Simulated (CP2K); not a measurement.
# Malononitrile: bond lengths and angles

Malononitrile (C₃H₂N₂), its geometry optimised with PBE in CP2K. Hydrogen atoms carry no label.

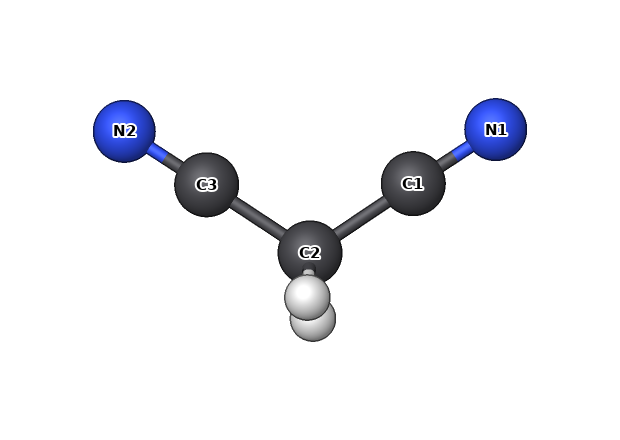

All atoms other than hydrogen lie in one plane, to within 0.01 Å. Among the bonds without hydrogen the shortest is an N–C bond with 1.162 Å, the longest a C–C bond with 1.465 Å.

| bond | length (Å) |
| --- | --- |
| N1–C1 | 1.162 |
| C1–C2 | 1.465 |
| C2–C3 | 1.465 |
| C3–N2 | 1.162 |

| angle | degrees |
| --- | --- |
| N1–C1–C2 | 179.3 |
| C1–C2–C3 | 112.2 |
| C2–C3–N2 | 179.6 |

Run time: 87 s on 2 threads of Arm Neoverse V1, shared host (CP2K, relaxation, PBE, C3H2N2, 7 atoms, basis TZV2P-MOLOPT).
